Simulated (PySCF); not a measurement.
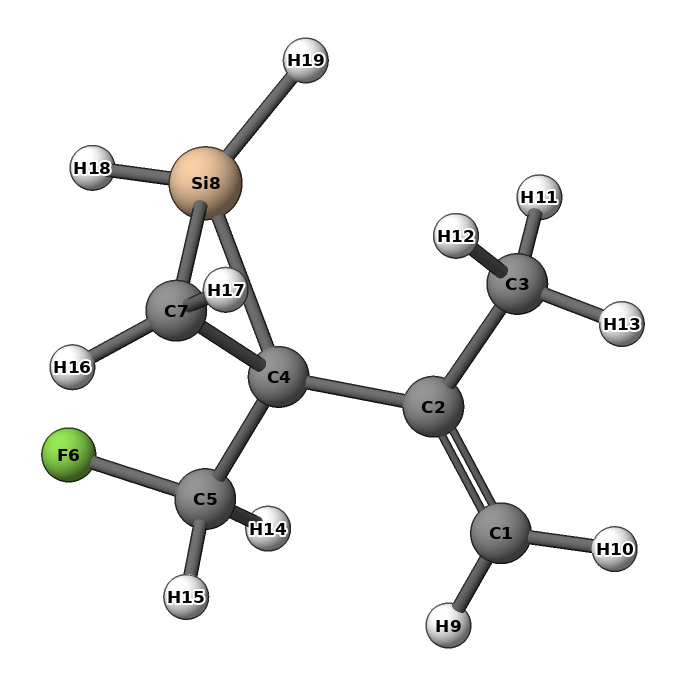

The questions are on isotropic NMR shieldings of the C atoms. The geometry was computed by an optimisation with GFN2-xTB. No frequency run is at hand to confirm it as a minimum. Method: GIAO PBE0/pcSseg-1 NMR shielding, non-relativistic, gas phase (PySCF 2.14.0).

List the isotropic NMR shieldings of the C atoms.

| atom | σ (ppm) |
| --- | --- |
| C1 | 75.5 |
| C2 | 33.6 |
| C3 | 161.5 |
| C4 | 155.8 |
| C5 | 97.5 |
| C7 | 179.5 |

The geometry is semi-empirical. Around Si such bond lengths and angles can be off by a tenth of an ångström or more and by several degrees, and values that hang on the shape move with them.

The PBE0/pcSseg-1 NMR shielding run behind this (19 atoms in its input) took 70 s (wall time) on one thread of Arm Neoverse N1, with a peak memory of 0.89 GiB. The host was shared, so the time is rough.
